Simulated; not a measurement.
## C$_{4}$H$_{9}$B: molecular dynamics (part 3 of 3)

Continued. System: C$_{4}$H$_{9}$B. Method: RKS revPBE/def2-SVP. The geometry comes from this level: PBE0-D4/def2-TZVP.

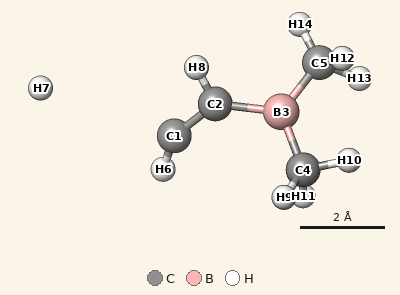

Fig. 1: The geometry at step 26 of the log (ball-and-stick view, seen at a tilt; atoms are numbered from 1 in the order of the input).

Trajectory as extended XYZ, continued
```
14
Properties=species:S:1:pos:R:3:forces:R:3 step=21 time_fs=42.0 energy=-4959.84747 temperature=1000.5
C    -2.2859   -0.4030   -0.0238    0.8013   2.9539  -0.7960
C    -1.2215    0.3697   -0.2232   -0.5791  -0.5827  -0.5003
B     0.3344    0.0654   -0.0445    1.1514   0.4148  -0.5834
C     0.9268   -0.7794    1.1652    0.0753   0.6653   0.3142
C     1.4255    0.7700   -1.0596   -0.7953  -2.2155   0.0268
H    -2.5169   -1.3922    0.1923   -0.8014  -2.2587   0.7688
H    -5.0709    0.8131   -0.3337    0.9384  -0.4431   0.0700
H    -1.3273    1.3074   -0.7892   -0.3707   0.4885   0.1303
H     0.4534   -0.2198    2.0055   -0.3185  -0.5122   0.3821
H     2.0033   -0.5882    1.3803    0.0228  -0.2866  -0.5205
H     0.7244   -1.8767    1.2484   -0.2200   0.4287   0.0254
H     2.1660    1.3948   -0.5529    0.7871  -0.3502   0.4812
H     1.8260   -0.2108   -1.5312    0.4234   1.0107   0.8071
H     1.2084    1.3255   -1.9608   -1.1149   0.6871  -0.6057
14
Properties=species:S:1:pos:R:3:forces:R:3 step=22 time_fs=44.0 energy=-4959.47389 temperature=821.2
C    -2.2851   -0.4124   -0.0246    1.5668   1.8367  -0.5762
C    -1.1895    0.3684   -0.2077   -2.7206   1.1377  -1.5995
B     0.3499    0.0791   -0.0272    0.5401   0.6112  -0.9957
C     0.9108   -0.7761    1.1630    0.1232   3.6150   0.2982
C     1.4128    0.7436   -1.0755   -0.5997   2.1260   2.2164
H    -2.5399   -1.4534    0.1483   -0.3139  -0.4091   0.3360
H    -5.1774    0.8708   -0.3712    0.7929  -0.3866   0.0673
H    -1.4097    1.4100   -0.8277    0.4032  -2.0243   1.5523
H     0.4557   -0.2726    2.0458   -0.3085  -0.5527   0.2495
H     1.9632   -0.5618    1.3111    0.9971  -0.1504  -0.1446
H     0.7604   -1.7973    1.1542   -0.7477  -2.9274   0.1282
H     2.1617    1.4312   -0.4974   -0.6384  -1.3432  -0.6672
H     1.8478   -0.1232   -1.4663    1.8911  -2.0532  -0.6116
H     1.1894    1.3054   -1.9827   -0.9857   0.5204  -0.2530
14
Properties=species:S:1:pos:R:3:forces:R:3 step=23 time_fs=46.0 energy=-4959.42836 temperature=768.8
C    -2.2792   -0.4159   -0.0273    1.5131   0.0233  -0.3187
C    -1.1664    0.3707   -0.1974   -3.8298   1.1419  -1.5421
B     0.3674    0.0950   -0.0134   -0.1669   0.5995  -1.3738
C     0.8951   -0.7612    1.1618    0.3637   1.3643   0.6634
C     1.3983    0.7240   -1.0843   -0.2631   2.5044   1.3802
H    -2.5749   -1.5303    0.1171    0.3587   1.7357   0.0144
H    -5.2534    0.9138   -0.4061    0.6989  -0.3418   0.0652
H    -1.4766    1.4350   -0.8067    0.8543  -2.3385   1.6268
H     0.4462   -0.3465    2.0957   -0.1230  -0.5367  -0.0025
H     1.9613   -0.5412    1.2364    0.7535  -0.2439   0.1827
H     0.7678   -1.8299    1.0648   -0.3657  -0.9240   0.0747
H     2.1329    1.4161   -0.4674   -0.8754  -1.1498  -0.9411
H     1.9420   -0.1142   -1.4248    1.5153  -1.5710  -0.5692
H     1.1326    1.3052   -2.0142   -0.4336  -0.2634   0.7400
14
Properties=species:S:1:pos:R:3:forces:R:3 step=24 time_fs=48.0 energy=-4959.55668 temperature=835.6
C    -2.2684   -0.4194   -0.0310    1.5095  -0.2788  -0.2698
C    -1.1555    0.3767   -0.1920   -3.8846   0.1307  -0.8264
B     0.3843    0.1131   -0.0046   -0.9252   0.2862  -1.5454
C     0.8806   -0.7419    1.1627    1.3297  -1.3956   0.6492
C     1.3828    0.7124   -1.0886    1.1325  -0.6385  -0.4553
H    -2.5962   -1.5407    0.0865    0.5298   1.9740   0.0153
H    -5.3027    0.9437   -0.4385    0.6524  -0.3123   0.0644
H    -1.5109    1.3705   -0.7234    0.8083  -1.1706   0.8892
H     0.4320   -0.4409    2.1456    0.1298  -0.3914  -0.3229
H     1.9882   -0.5299    1.1687   -0.3350  -0.4898   0.5421
H     0.7612   -1.8979    0.9783   -0.0046   1.7179   0.3358
H     2.0706    1.3570   -0.4735   -0.0686   0.0338  -0.3235
H     2.0942   -0.1654   -1.4051   -0.9350   1.1752   0.2522
H     1.0593    1.2949   -2.0174    0.0611  -0.6408   0.9953
14
Properties=species:S:1:pos:R:3:forces:R:3 step=25 time_fs=50.0 energy=-4959.21450 temperature=635.8
C    -2.2528   -0.4237   -0.0355    1.7715   0.8769  -0.3297
C    -1.1571    0.3832   -0.1893   -2.1834  -3.4781   1.1567
B     0.3979    0.1322   -0.0013   -1.5908  -0.1998  -1.3284
C     0.8704   -0.7271    1.1657    1.8697  -2.1733   0.4619
C     1.3710    0.6988   -1.0944    1.0504  -2.7023  -1.1867
H    -2.5973   -1.4755    0.0565    0.0531   0.3786   0.1823
H    -5.3270    0.9617   -0.4685    0.6375  -0.2970   0.0669
H    -1.5142    1.2612   -0.6061   -0.5042   2.9901  -1.1808
H     0.4228   -0.5503    2.1830    0.2971  -0.1000  -0.5605
H     2.0023   -0.5373    1.1218   -0.8280  -0.5458   0.8658
H     0.7544   -1.9002    0.9046    0.0663   2.1928   0.4377
H     2.0056    1.2992   -0.4919    1.2211   1.6277   0.8405
H     2.2106   -0.1715   -1.3757   -2.0790   1.8070   0.2528
H     0.9882    1.2600   -1.9825    0.2188  -0.3767   0.3212
14
Properties=species:S:1:pos:R:3:forces:R:3 step=26 time_fs=52.0 energy=-4959.26950 temperature=670.6
C    -2.2315   -0.4252   -0.0412    1.9121   2.6912  -0.4333
C    -1.1657    0.3784   -0.1829   -1.0105  -3.2653   1.1851
B     0.4058    0.1506   -0.0027   -1.8646  -0.6202  -0.7254
C     0.8661   -0.7192    1.1702    1.6011  -1.4082   0.2726
C     1.3626    0.6765   -1.1041    1.9047  -2.1545   0.4352
H    -2.5963   -1.3959    0.0335   -0.9346  -2.1818   0.3701
H    -5.3270    0.9682   -0.4959    0.6204  -0.2909   0.0751
H    -1.5368    1.2664   -0.5340   -0.6843   3.5808  -1.2797
H     0.4249   -0.6636    2.1990    0.2630   0.2643  -0.4990
H     1.9847   -0.5657    1.1079   -0.3586  -0.3706   0.9971
H     0.7502   -1.8184    0.8477   -0.0654   0.9331   0.1486
H     1.9875    1.3037   -0.4782    0.5599   1.3620   0.3777
H     2.2475   -0.1085   -1.3366   -1.9763   1.2036  -0.1178
H     0.9256    1.2108   -1.9353    0.0331   0.2565  -0.8063
14
Properties=species:S:1:pos:R:3:forces:R:3 step=27 time_fs=54.0 energy=-4959.47916 temperature=757.7
C    -2.2040   -0.4181   -0.0482   -0.6683  -0.0946  -0.1657
C    -1.1776    0.3632   -0.1727   -0.4944   2.4792  -0.5410
B     0.4070    0.1667   -0.0067   -1.7476  -0.8574   0.0692
C     0.8671   -0.7159    1.1755    0.8863   0.9619   0.5610
C     1.3603    0.6473   -1.1123    0.8108   1.3445   1.9692
H    -2.6310   -1.3998    0.0246   -0.3688  -0.6930   0.2222
H    -5.3031    0.9636   -0.5204    0.5804  -0.2870   0.0844
H    -1.5856    1.4086   -0.5109    0.9456  -0.9025   0.3291
H     0.4372   -0.7668    2.1959    0.0207   0.5242  -0.1547
H     1.9534   -0.6082    1.1323    0.7579  -0.0933   0.8981
H     0.7434   -1.7010    0.7965   -0.4199  -1.8860  -0.8243
H     1.9907    1.3604   -0.4500   -0.7912   0.1404  -0.7412
H     2.2086    0.0006   -1.3021    0.2658  -0.9110  -0.8471
H     0.8642    1.1714   -1.9189    0.2229   0.2745  -0.8591
14
Properties=species:S:1:pos:R:3:forces:R:3 step=28 time_fs=56.0 energy=-4958.91905 temperature=508.1
C    -2.1787   -0.4112   -0.0557   -4.0083  -3.6880   0.1819
C    -1.1911    0.3559   -0.1642    1.6131   5.3580  -0.9654
B     0.4021    0.1798   -0.0104   -1.4433  -1.0945   0.7743
C     0.8708   -0.7095    1.1827    0.5443   0.8986   0.1570
C     1.3606    0.6223   -1.1142   -2.4281   4.7635   1.9121
H    -2.6799   -1.4302    0.0243    0.6717   1.3620   0.0215
H    -5.2571    0.9481   -0.5417    0.5512  -0.2900   0.0923
H    -1.5982    1.5164   -0.4753    1.2621  -2.2928   0.6051
H     0.4502   -0.8498    2.1869   -0.3075   0.5583   0.1509
H     1.9511   -0.6543    1.1911    1.0560   0.0136   0.6224
H     0.7206   -1.6558    0.7138   -0.3937  -1.8253  -0.8687
H     1.9637    1.4225   -0.4502   -1.2086  -0.5389  -1.1084
H     2.1800    0.0749   -1.3000    3.2842  -2.9895  -1.4889
H     0.8114    1.1424   -1.9355    0.8071  -0.2349  -0.0860
14
Properties=species:S:1:pos:R:3:forces:R:3 step=29 time_fs=58.0 energy=-4959.31933 temperature=697.0
C    -2.1663   -0.4162   -0.0627   -4.5465  -3.8371   0.2104
C    -1.1993    0.3659   -0.1588    2.2536   5.6329  -0.7858
B     0.3919    0.1890   -0.0114   -1.0243  -1.5414   1.2973
C     0.8764   -0.7002    1.1903    0.9675  -1.2767  -0.9153
C     1.3531    0.6127   -1.1099    1.0340   2.3985  -0.0184
H    -2.7031   -1.4084    0.0247    0.7114   1.2167  -0.0321
H    -5.1899    0.9214   -0.5594    0.5818  -0.3074   0.1046
H    -1.5625    1.5363   -0.4164    1.0264  -2.2350   0.4419
H     0.4514   -0.9115    2.1836   -0.4834   0.5111   0.0214
H     1.9892   -0.6999    1.2736   -0.1378   0.0248   0.1413
H     0.6827   -1.6804    0.5977    0.1606   0.5885   0.5201
H     1.8904    1.4639   -0.4928   -0.7906  -0.5548  -0.8837
H     2.2771    0.0347   -1.3548   -0.6524  -0.2352  -0.2212
H     0.7895    1.1045   -1.9553    0.8996  -0.3848   0.1195
14
Properties=species:S:1:pos:R:3:forces:R:3 step=30 time_fs=60.0 energy=-4959.47080 temperature=782.1
C    -2.1685   -0.4336   -0.0690   -1.5289   0.1558  -0.1665
C    -1.2004    0.3939   -0.1559    1.0509   2.2238  -0.0516
B     0.3781    0.1927   -0.0078   -0.3820  -1.9278   1.4304
C     0.8850   -0.6950    1.1950    1.1348  -2.1161  -0.8861
C     1.3489    0.6108   -1.1058    2.1383   0.1229  -1.4448
H    -2.6991   -1.3401    0.0240   -0.5768  -1.2133   0.1284
H    -5.1005    0.8830   -0.5732    0.6785  -0.3413   0.1268
H    -1.4875    1.4706   -0.3406    0.1858  -0.2490  -0.0845
H     0.4341   -0.9537    2.1812   -0.4437   0.5356  -0.3981
H     2.0221   -0.7445    1.3616   -1.0669   0.1370  -0.3946
H     0.6509   -1.6825    0.5016    0.5084   1.4442   1.2831
H     1.7868    1.4841   -0.5692    0.2541   0.4093  -0.0578
H     2.3492   -0.0146   -1.4182   -2.4500   1.0884   0.7217
H     0.8020    1.0519   -1.9706    0.4975  -0.2696  -0.2063
```

This output came from the following input.

Input file
```yaml
crystal:
  periodic: [false, false, false]
  atoms:
    - {symbol: C, position_ang: [-2.208707, -0.327416, 0.127694]}
    - {symbol: C, position_ang: [-1.184422, 0.250678, -0.503018]}
    - {symbol: B, position_ang: [0.307126, 0.092650, -0.079668]}
    - {symbol: C, position_ang: [0.747263, -0.769872, 1.152194]}
    - {symbol: C, position_ang: [1.392194, 0.834970, -0.937843]}
    - {symbol: H, position_ang: [-2.054968, -0.958347, 0.998292]}
    - {symbol: H, position_ang: [-3.239852, -0.200764, -0.191027]}
    - {symbol: H, position_ang: [-1.425445, 0.869073, -1.368989]}
    - {symbol: H, position_ang: [1.316823, -0.141342, 1.848115]}
    - {symbol: H, position_ang: [1.459231, -1.536156, 0.821201]}
    - {symbol: H, position_ang: [-0.046919, -1.264132, 1.713668]}
    - {symbol: H, position_ang: [2.422405, 0.699993, -0.602969]}
    - {symbol: H, position_ang: [1.325719, 0.510731, -1.984263]}
    - {symbol: H, position_ang: [1.176755, 1.910734, -0.964388]}
basis:
  gaussian: {orbitals: def2-SVP}
hamiltonian: {xc: {name: revPBE}}
md: {timestep: 2 fs, n_steps: 30, ensemble: nve, temperature: 1500, initial_velocities: maxwell_boltzmann, seed: 223}
```

Launched with:
```bash
dft run in.yaml --threads 4 --pin off --events-out ev --progress --plain --max-ram 10444MiB
```

Summary

| quantity | value |
| --- | --- |
| outcome | finished |
| mean temperature over the second half | 1072 K |
| trajectory | 30 steps, 60 fs |
| ensemble | nve |
| temperature in the input | 1500 K |
| time step | 2 fs |
| potential energy (last step) | −4959.4709 eV |
| SCF solution under orbital rotations (last step) | stable |
| largest force (length of the vector) (last step) | 2.776 eV/Å |
| dipole moment (last step) | 5.42 D |
| hardware | 4 threads of Arm Neoverse V2, 23 GiB of memory available, shared host |
| wall time | 34 s (CPU time 2.1 min) |
| peak memory | 0.54 GiB |

So short a trajectory is not equilibrated.
